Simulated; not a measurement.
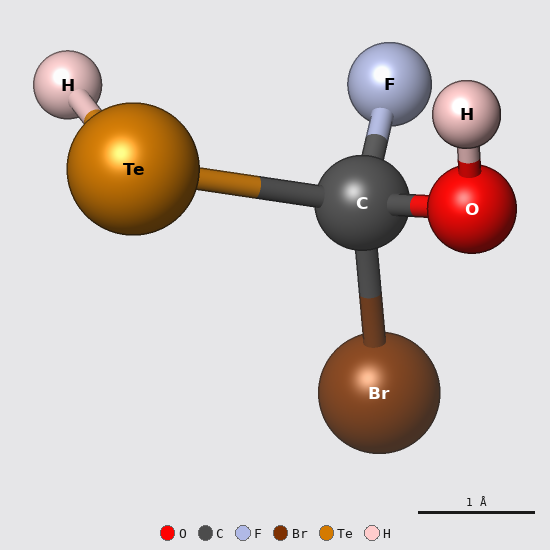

The structure as it stands in the input.

Input file:

```yaml
crystal:
  periodic: [false, false, false]
  atoms:
    - {symbol: O, position_ang: [0.218983, -0.417846, 1.469133]}
    - {symbol: C, position_ang: [-0.220926, -0.283045, 0.194150]}
    - {symbol: F, position_ang: [0.301004, -1.253797, -0.597842]}
    - {symbol: Br, position_ang: [-2.145898, -0.536078, 0.239506]}
    - {symbol: Te, position_ang: [0.371748, 1.658121, -0.636032]}
    - {symbol: H, position_ang: [1.179770, -0.308334, 1.469700]}
    - {symbol: H, position_ang: [0.356621, 1.072980, -2.184414]}
basis:
  gaussian: {orbitals: def2-SVP}
hamiltonian: {xc: {name: revPBE}}
md: {timestep: 1 fs, n_steps: 30, ensemble: nvt_langevin, temperature: 700, initial_velocities: maxwell_boltzmann, friction: 0.01, seed: 766}
```

It was started with:

```sh
dft run in.yaml --threads 4 --pin off --events-out ev --progress --plain --max-ram 10444MiB
```

What the program printed (its end):

```
mean field -83152.11730048 eV, -3055.7839482633 hartree, gradient 1.3e-5 eV, S^2 0.000000; 1 other end points of the search recorded, 0 dependent functions left out
the calculation of the forces begins
reference -83152.11733597 eV, -3055.7839495676 hartree; 42, 42 occupied and 68, 68 virtual orbitals, 1230 factors
md step    30: t =    30.00 fs  T =   411.0 K  F+E_penalty+E_count = -83152.11730048 eV  E_kin = 0.371910 eV  (30 SCF iters)
Total energy: -83152.11733597 eV, -3055.7839495676 hartree
Atom 0 at     0.459401    -0.459809     1.444157 Å, force     0.153896    -0.354998     0.616116 eV/Å
Atom 1 at    -0.137641    -0.364397     0.257371 Å, force    -1.370094     1.891796    -1.251428 eV/Å
Atom 2 at     0.349058    -1.201816    -0.657146 Å, force     0.433671    -1.242083    -0.581975 eV/Å
Atom 3 at    -2.163677    -0.573533     0.216339 Å, force     0.685771    -0.271473     0.619949 eV/Å
Atom 4 at     0.308590     1.726669    -0.633834 Å, force     0.445572     1.230634     2.968803 eV/Å
Atom 5 at     1.383304    -0.210635     1.198812 Å, force     0.043387    -0.129250     0.562739 eV/Å
Atom 6 at     0.102042     1.166874    -2.048316 Å, force    -0.392203    -1.124626    -2.934205 eV/Å
Dipole moment:     0.347132     0.073777    -0.023022 e Å
```

The run converged.

Run time: the run behind this (7 atoms in its input) took 34 s on 4 threads of Arm Neoverse V1. The host was shared, so the time is rough. The program was a development build.
